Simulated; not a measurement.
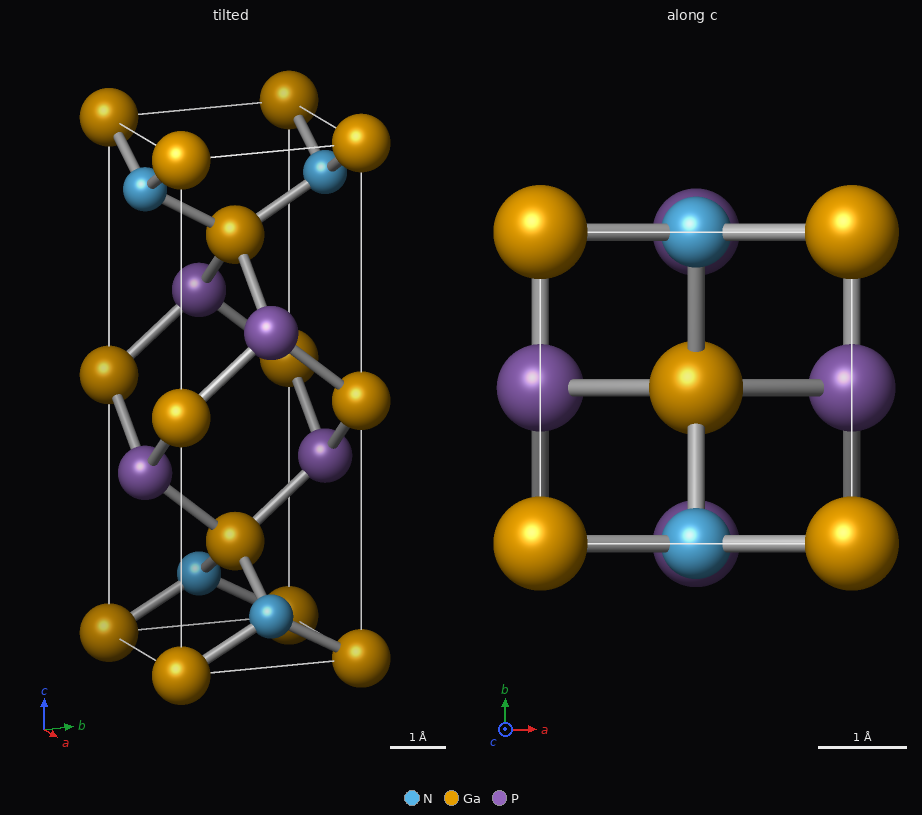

The structure above is drawn in ball-and-stick style and viewed slightly off an axis and along the c axis. The lines enclose the conventional unit cell; boundary atoms appear with their images.

Ga$_{2}$PN, space group P-4m2 (No. 115), a = 3.55 Å, b = 3.55 Å, c = 9.72 Å, α = 90.00°, β = 90.00°, γ = 90.00°.

Calculation details: difference of finished runs, DFT, PBE0, plane waves, PAW; an energy cutoff of 420 eV.

Metal or not?

A semiconductor at this level, with a gap of 2.14 eV.

The model was built from a structure type filled with these elements by a generator (whether the compound takes this form wasn't checked). Earlier steps of the study may have refined or changed the cell and positions. It was run through an electronic-structure code as a DFT input.
